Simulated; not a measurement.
# The graphene monolayer between two gates

Aim: charge, voltage and capacitance of the graphene monolayer in a field-effect set-up.

Main program and level: unnamed code; plane-wave DFT, LDA, built-in PAW.

### Step 1. Starting point

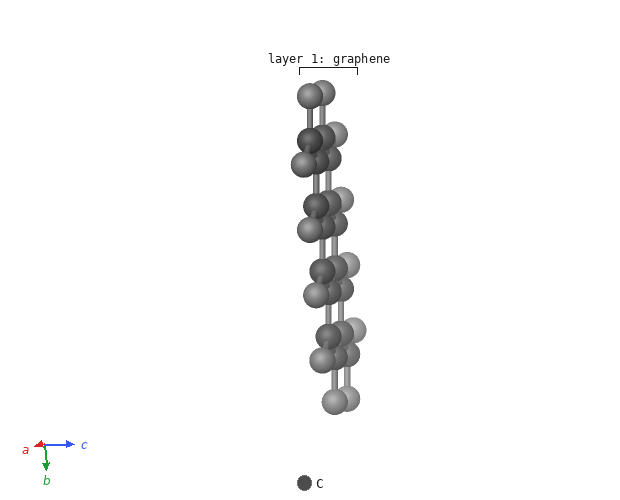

The starting structure, seen from the side, with the c axis across the page (carbon dark grey). 2×4×1 cells are drawn. Some periodic images of atoms are drawn too.

The cell holds 2 atoms: 2 C. Cell: a = 2.467 Å, b = 2.467 Å, c = 18.000 Å, α = 90.0°, β = 90.0°, γ = 120.0°. Vacuum lies along c.

### Step 2. Relaxation

The starting cell is a guess, so the in-plane lattice and the atoms are relaxed first, with the slab cut off from its images along the normal. The program lengthens the vector along the normal by itself, so c and the volume that it reports differ from the typed ones.

File input.yaml:

```yaml
crystal:
  lattice:
    - [2.467, 0.0, 0.0]
    - [-1.2335, 2.1364846711, 0.0]
    - [0.0, 0.0, 18.0]
  atoms:
    - { symbol: C, position: [0.6666666667, 0.3333333333, 0.5] }
    - { symbol: C, position: [0.3333333333, 0.6666666667, 0.5] }
  periodic: [true, true, false]
kpoints:
  mp_grid: { grid: [18, 18, 1] }
hamiltonian:
  xc: lda
scf:
  occupations: { method: fermi_dirac, width: 0.05 }
  convergence: { dr2_threshold: 1.0e-09 }
relax:
  f_tol: 0.004
  max_steps: 90
  cell: {}
output:
  write_potential: true
  write_density: true
  volumetric_format: npy
```

Run with:

```
> dft run input.yaml --threads 4 --pin off --max-ram 6144MiB --backend cpu --events-out ev --progress --plain --runs-dir out
```

Numbers of over 12 decimals in the logs are rounded to 6 here.

Output:

```text
Warning: crystal.periodic: the lattice vector that does not repeat stood 0.000° off the slab's normal, 18.000 Å along it as the deck builds it. The run solves the slab on a vector along the normal, 23.800 Å long, with every atom where it was (on the deck's vector they left 18.00 Å outside them, and the widest stretch free of ions among them is 0.00 Å). A fractional position that the run reports is one of the run's ce [...]
Warning: relax.cell: scf.convergence.dr2_threshold = 1e-9 eV is looser than the 2e-10 eV advised for a relaxation that steers and ends on the stress (1e-10 eV for each atom of the cell: 2). What an SCF threshold leaves in a stress goes as its square root, and in the free energy as the threshold itself, and one threshold admits the most on a small cell: [figures from the program's tests cut] Set scf.convergence.dr2_threshold to 2e-10 eV or tighter. The threshold is an SCF's pass mark: one that does not reach it within its budget of iterations ends unconverged, or closes short of it on a stop that the run arms, and scf.convergence.dr2_threshold's page says what that costs each kind of run
crystal.periodic: the lattice vector that does not repeat stood 0.000° off the slab's normal, 18.000 Å along it as the deck builds it. The run solves the slab on a vector along the normal, 23.800 Å long, with every atom where it was (on the deck's vector they left 18.00 Å outside them, and the widest stretch free of ions among them is 0.00 Å). A fractional position that the run reports is one of the run's cell, which [...]
Engine: dft, aarch64-unknown-linux-gnu
Pseudopotentials: kind: paw
Pseudopotential: C, paw, valence charge 4, recommended cutoff 420 eV (normal), C.paw
Functional definition: SPW92
  exchange = slater_x
  correlation = pw_c
Crystal: 2 atoms, lattice volume = 125.443 Å³
Basis set: ecut = 420 eV, 2353 PW (Γ)
Bands: 8, of which v1, the nominal top of the filled ones, is band 4 counted from 1 (3 counted from 0)
Symmetry: 24 space group operations
Space group: P6/mmm (ITA 191), of the structure as read, at distance tolerance 5.0e-5 Å
k-points: 37 of 324
Non-local potential: C, projectors of the file, l = 0: 2, l = 1: 2, l = 2: 1
PAW form: soft (Blöchl's): semilocal exchange-correlation on the pseudo side does not see the compensation charge
PAW frozen core: C, regenerated for the run's functional, and the local potential with it (the file was generated under x = pbe(κ = 0.804, μ = 0.219515), c = pbe(β = 0.066725))
PAW one-centre angular grid: C, 110 points (default); XC on 64 Gauss nodes
Initial density: superposition of atomic densities (neutral atoms: chi_scale 0, normalization atom), corrected by the library's trained network
Initial wavefunctions: pseudopotential atomic-orbital guess
Functional: x = slater, c = lda
SCF iter   1: F=—  HF=-485.905431 eV  |F-HF|=—  |Δ(HF+E_count)|=         —  Δρ=2.66e-3  dr2=3.51e-3  ethr=1.77e-3  ⟨swp⟩=8.3  Hψ=2946  notcnv=0
preconditioner: auto → LDOS  [metal: Δε(μ)=0.000 eV  Ē_g=16.224 eV  σ=0.050 eV  W_gap=0.00  n_scr=12 (ndim 8)  ℏωp=9.4 eV  f_vac=0.813  D(μ)=0.12/eV (n_scr^D=2)  β→1.0]
SCF iter   2: F=—  HF=-485.906083 eV  |F-HF|=—  |Δ(HF+E_count)|=   6.52e-4  Δρ=4.26e-4  dr2=2.50e-4  ethr=4.38e-5  ⟨swp⟩=4.2  Hψ=1098  notcnv=0
SCF iter   3: F=—  HF=-485.905969 eV  |F-HF|=—  |Δ(HF+E_count)|=   1.14e-4  Δρ=7.94e-5  dr2=6.34e-6  ethr=3.13e-6  ⟨swp⟩=2.9  Hψ=651  notcnv=0
SCF iter   4: F=—  HF=-485.905970 eV  |F-HF|=—  |Δ(HF+E_count)|=   8.37e-7  Δρ=6.85e-6  dr2=1.86e-8  ethr=7.93e-8  ⟨swp⟩=3.0  Hψ=644  notcnv=0
SCF iter   5: F=—  HF=-485.905972 eV  |F-HF|=—  |Δ(HF+E_count)|=   2.67e-6  Δρ=5.56e-7  dr2=5.95e-10  ethr=2.32e-10  ⟨swp⟩=3.4  Hψ=541  notcnv=0
SCF iter   6: F=-485.905972 eV  HF=-485.905972 eV  |F-HF|=5.00e-12  |Δ(HF+E_count)|=  7.96e-10  Δρ=9.01e-8  dr2=1.00e-11  ethr=7.44e-12  ⟨swp⟩=7.5  Hψ=1825  notcnv=0
SCF 1 converged in 6 iterations: F = -485.905972 eV  dr2 = 1.00e-11
  greatest PAW one-centre occupation: 0.664 electrons in one spin orbital (limit 2), on the C atom at site 1 (counted from 0), in its partial waves of l = 0
relax step   1: F+E_penalty+E_count = -485.90597240 eV  Δ(F+E_penalty+E_count) = +0.000e0 eV  max|allowed force component| = 6.661e-16 eV/Å  Δτ_max = 0.0000 Å  P = -3.796 N/m  Ω = 125.443 Å³  fix = [c, alpha, beta]  reactions: c -0.000 N/m  (6 SCF iters, accepted)
Crystal: 2 atoms, lattice volume = 124.025 Å³
Basis set: ecut = 420 eV, 2341 PW (Γ)
Initial density: handed on by an earlier stage of this run
Initial wavefunctions: those handed on with the density
iter 1 solved again at ethr=3.65e-5 eV; its pass at ethr=3.10e-3 eV (dr2=2.92e-3 eV) is discarded
SCF iter   1: F=—  HF=-485.917918 eV  |F-HF|=—  |Δ(HF+E_count)|=         —  Δρ=1.47e-3  dr2=2.94e-3  ethr=3.65e-5  ⟨swp⟩=2.5  Hψ=2382  notcnv=0
preconditioner: auto → LDOS  [metal: Δε(μ)=0.000 eV  Ē_g=16.427 eV  σ=0.050 eV  W_gap=0.00  n_scr=12 (ndim 8)  ℏωp=9.4 eV  f_vac=0.820  D(μ)=0.12/eV (n_scr^D=2)  β→1.0]
SCF iter   2: F=—  HF=-485.916756 eV  |F-HF|=—  |Δ(HF+E_count)|=   1.16e-3  Δρ=6.15e-4  dr2=4.87e-4  ethr=3.65e-5  ⟨swp⟩=2.7  Hψ=673  notcnv=0
SCF iter   3: F=—  HF=-485.916553 eV  |F-HF|=—  |Δ(HF+E_count)|=   2.02e-4  Δρ=2.10e-5  dr2=4.02e-7  ethr=6.09e-6  ⟨swp⟩=3.0  Hψ=671  notcnv=0
SCF iter   4: F=—  HF=-485.916555 eV  |F-HF|=—  |Δ(HF+E_count)|=   1.53e-6  Δρ=3.29e-6  dr2=2.35e-8  ethr=5.03e-9  ⟨swp⟩=3.5  Hψ=598  notcnv=0
SCF iter   5: F=—  HF=-485.916555 eV  |F-HF|=—  |Δ(HF+E_count)|=   4.25e-9  Δρ=9.04e-7  dr2=1.50e-9  ethr=2.94e-10  ⟨swp⟩=3.0  Hψ=492  notcnv=0
SCF iter   6: F=-485.916555 eV  HF=-485.916555 eV  |F-HF|=2.13e-11  |Δ(HF+E_count)|=  5.12e-10  Δρ=1.30e-7  dr2=3.82e-11  ethr=1.25e-11  ⟨swp⟩=9.9  Hψ=1647  notcnv=0
SCF 2 converged in 6 iterations: F = -485.916555 eV  dr2 = 3.82e-11
  greatest PAW one-centre occupation: 0.668 electrons in one spin orbital (limit 2), on the C atom at site 1 (counted from 0), in its partial waves of l = 0
relax step   2: F+E_penalty+E_count = -485.91655494 eV  Δ(F+E_penalty+E_count) = -1.058e-2 eV  max|allowed force component| = 4.071e-16 eV/Å  Δτ_max = 0.0000 Å  P = -1.425 N/m  Ω = 124.025 Å³  energy of the carried Pulay correction = +8.300e-4 eV  fix = [c, alpha, beta]  reactions: c -0.000 N/m  (6 SCF iters, accepted)
Crystal: 2 atoms, lattice volume = 123.184 Å³
iter 1 solved again at ethr=1.35e-5 eV; its pass at ethr=3.10e-3 eV (dr2=1.08e-3 eV) is discarded
SCF iter   1: F=—  HF=-485.919080 eV  |F-HF|=—  |Δ(HF+E_count)|=         —  Δρ=8.92e-4  dr2=1.08e-3  ethr=1.35e-5  ⟨swp⟩=2.5  Hψ=2281  notcnv=0
preconditioner: auto → LDOS  [metal: Δε(μ)=0.000 eV  Ē_g=16.445 eV  σ=0.050 eV  W_gap=0.00  n_scr=12 (ndim 8)  ℏωp=9.5 eV  f_vac=0.821  D(μ)=0.12/eV (n_scr^D=2)  β→1.0]
SCF iter   2: F=—  HF=-485.918648 eV  |F-HF|=—  |Δ(HF+E_count)|=   4.31e-4  Δρ=3.73e-4  dr2=1.78e-4  ethr=1.35e-5  ⟨swp⟩=2.7  Hψ=638  notcnv=0
SCF iter   3: F=—  HF=-485.918578 eV  |F-HF|=—  |Δ(HF+E_count)|=   7.03e-5  Δρ=1.21e-5  dr2=1.38e-7  ethr=2.23e-6  ⟨swp⟩=2.8  Hψ=663  notcnv=0
SCF iter   4: F=—  HF=-485.918579 eV  |F-HF|=—  |Δ(HF+E_count)|=   1.06e-6  Δρ=1.92e-6  dr2=9.41e-9  ethr=1.72e-9  ⟨swp⟩=3.6  Hψ=584  notcnv=0
SCF iter   5: F=-485.918579 eV  HF=-485.918579 eV  |F-HF|=5.59e-10  |Δ(HF+E_count)|=   1.59e-9  Δρ=6.20e-7  dr2=9.18e-10  ethr=1.25e-11  ⟨swp⟩=10.3  Hψ=1715  notcnv=0
SCF 3 converged in 5 iterations: F = -485.918579 eV  dr2 = 9.18e-10
  greatest PAW one-centre occupation: 0.671 electrons in one spin orbital (limit 2), on the C atom at site 1 (counted from 0), in its partial waves of l = 0
relax step   3: F+E_penalty+E_count = -485.91857921 eV  Δ(F+E_penalty+E_count) = -2.024e-3 eV  max|allowed force component| = 7.302e-16 eV/Å  Δτ_max = 0.0000 Å  P = +0.049 N/m  Ω = 123.184 Å³  energy of the carried Pulay correction = +1.327e-3 eV  fix = [c, alpha, beta]  reactions: c +0.000 N/m  (5 SCF iters, accepted)
Initial wavefunctions: pseudopotential atomic-orbital guess (no wavefunctions were taken with the density)
iter 1 solved again at ethr=3.54e-7 eV; its pass at ethr=3.10e-3 eV (dr2=2.83e-5 eV) is discarded
SCF iter   1: F=—  HF=-485.917365 eV  |F-HF|=—  |Δ(HF+E_count)|=         —  Δρ=4.49e-5  dr2=3.38e-7  ethr=3.54e-7  ⟨swp⟩=4.9  Hψ=4179  notcnv=0
preconditioner: auto → LDOS  [metal: Δε(μ)=0.000 eV  Ē_g=16.389 eV  σ=0.050 eV  W_gap=0.00  n_scr=12 (ndim 8)  ℏωp=9.5 eV  f_vac=0.822  D(μ)=0.12/eV (n_scr^D=2)  β→1.0]
SCF iter   2: F=—  HF=-485.917366 eV  |F-HF|=—  |Δ(HF+E_count)|=   2.07e-7  Δρ=3.66e-6  dr2=1.22e-8  ethr=4.22e-9  ⟨swp⟩=2.8  Hψ=496  notcnv=0
SCF iter   3: F=-485.917366 eV  HF=-485.917366 eV  |F-HF|=1.84e-10  |Δ(HF+E_count)|=   4.40e-9  Δρ=8.31e-7  dr2=8.50e-10  ethr=1.25e-11  ⟨swp⟩=15.7  Hψ=2692  notcnv=0
SCF 4 converged in 3 iterations: F = -485.917366 eV  dr2 = 8.50e-10
relax step   4: F+E_penalty+E_count = -485.91736552 eV  Δ(F+E_penalty+E_count) = +1.214e-3 eV  max|allowed force component| = 7.302e-16 eV/Å  Δτ_max = 0.0000 Å  P = +0.007 N/m  Ω = 123.184 Å³  fix = [c, alpha, beta]  reactions: c +0.000 N/m  stress off target by 7.16e-3 N/m on what of the cell is left free  SCF on the basis re-selected at this cell (its energy is not comparable with the rows above)  (3 SCF iters)
basis re-selected at this cell: Δ(F+E_penalty+E_count) = +1.214e-3 eV, ΔP = -0.042 N/m vs the last step (what re-selecting the basis moved, of the pressure what is left beyond the Pulay correction that the steps carried, after the strain that the cell walked since its last selection, with what the two solves' SCF thresholds leave and, on support functions, any second-order correction that the steps lacked; it is no m [...]
WARN: The output density's exchange-correlation potential varies sharply where the density is thin. Do not read a vacuum level from v_tot or v_xc, or from such a field of the output density. On a cell that repeats whose density bears no net charge and no dipole along the vacuum's axis use v_es (v_loc + v_h of the components); under efield.dipole_correction with no amplitude use v_es + v_field, which holds any externa [...]
SCF converged after 3 iterations
Free energy (F): -485.917366 eV
Harris-Foulkes:  -485.917366 eV  (|F-HF|=1.84e-10)
Internal energy: -485.916510 eV  (E = F + TS)
E sigma→0 (E₀):  -485.916938 eV
Entropy (-TS):   -0.000856 eV (-0.428 meV/atom)
Fermi energy:    -4.479552 eV
--- Per-component energies (eV) ---
  E_band       = -109.133000
  E_kinetic    = 183.051479
  E_local      = -6250.492907  (includes V_loc(G=0)·N_el)
  E_nonlocal   = 57.151648
  E_hartree    = 3017.529117
  E_xc         = -95.216744
  E_vxc        = -118.386042  (∫ρ·V_xc dr)
  E_paw        = -183.936139  (= ΣΔE_a)
  E_vpaw       = -15.516497  (= ΣTr[D̂ρ^β])
  E_aug_tail   = 0.000020  (compensation charges beyond the density's cutoff)
  E_ewald      = 2785.871350
  E_core_change = 0.125665  (= ΣΔE_core)
  E_smearing   = -0.000856  (= −TS)
  E_closure    = 0.000000  (closes the sum)
  Σ components = -485.917366   (vs F -485.917366, Δ=0.00e0)
--- Forces (eV/Å), atoms counted from 1 ---
  atom   1  C      0.00000000     0.00000000    -0.00000000
  atom   2  C      0.00000000    -0.00000000     0.00000000
  max |Σ_I F_I| component: 1.48e-16 eV/Å
--- 2D stress c σ (N/m, compression-positive) ---
        0.007159      -0.000000       0.000000
       -0.000000       0.007159       0.000000
        0.000000       0.000000       0.000000
  P = ½ c Tr σ = 0.0072 N/m
--- Band table (eV; the first three rows and the last of 37) ---
  k-point 0: bands = ["-23.9867", "-12.2973", "-7.5021", "-7.5021", "-1.1434", "-0.2144", "0.4113", "0.6811"]
  k-point 1: bands = ["-23.9131", "-12.2079", "-7.7952", "-7.6628", "-1.0435", "-0.1124", "0.5143", "0.7835"]
  k-point 2: bands = ["-23.6929", "-11.9411", "-8.6037", "-8.0897", "-0.7438", "0.1931", "0.8234", "1.0908"]
  k-point 36: bands = ["-16.9452", "-16.9452", "-15.2660", "-4.4796", "-4.4796", "5.9441", "8.5594", "8.5594"]
  the weakly bound empty levels are not read free of the cell's end (no_gap_told)
--- Relaxed structure (3 steps of the walk, 3 accepted, 1 SCFs on fresh bases) ---
  F+E_penalty+E_count = -485.91736552 eV   max|allowed force component| = 7.302e-16 eV/Å   (the final SCF, on the basis selected at the relaxed cell)
  cell:  # Å, volume = 123.1836 Å³
    - [2.444684, 0.0, 0]
    - [-1.222342, 2.117158, 0]
    - [0, 0, 23.8]
  atoms:
    - { symbol: C, position: [0.666667, 0.333333, 0.378151] }
    - { symbol: C, position: [0.333333, 0.666667, 0.378151] }
```

Wall time 2.4 s (4 threads of Arm Neoverse V2, shared host); peak memory 0.36 GiB.

Relaxation path:

| step | energy less that of the first step (eV) | largest force component (eV/Å) | volume (Å³) |
| --- | --- | --- | --- |
| 1 | 0.0000 | 0.0000 | 125.44 |
| 2 | -0.0106 | 0.0000 | 124.02 |
| 3 | -0.0126 | 0.0000 | 123.18 |
| 4* | -0.0114 | 0.0000 | 123.18 |

Relaxation steps marked * repeat the geometry before them on a plane-wave basis chosen anew for their cell, so energy and pressure can jump there.

Forces are held to the 24 operations that the run works with; a distortion that breaks them can't arise in this run.

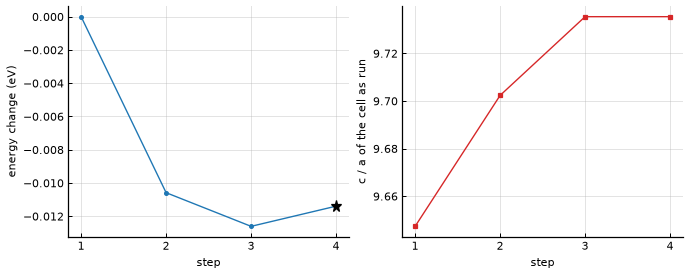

Energy and cell shape along the relaxation. Stars mark steps on a basis chosen anew.

| cell as run | before | after | change |
| --- | --- | --- | --- |
| a (Å) | 2.467 | 2.445 | -0.9 % |
| b (Å) | 2.467 | 2.445 | -0.9 % |

The relaxed structure:

```
C
1.0
     2.44468    0.00000    0.00000
    -1.22234    2.11716    0.00000
     0.00000    0.00000   23.80000
C
2
Cartesian
  1.2223 0.7057 9.0000
  0.0000 1.4114 9.0000
```

Numbers from this step:

* energy at zero smearing: -485.9169 eV

The lattice constant a goes from 2.467 to 2.445 Å.

(Part 1 of 3 ends here.)

[Logs are printed without paths, hosts, clocks, repeated set-up lines and the standing remarks that a program may print on its own settings, such as how far it seeks lower states.]

[Hosts, paths, dates, database ids (printed as entryN), source tags and the programs' standing remarks are cut or masked in the printed files.]

[Maps of the electrostatic potential energy from the program leave out the sawtooth potential of an applied field or a dipole correction, so their vacuum need not be flat; planar profiles and work functions include it.]
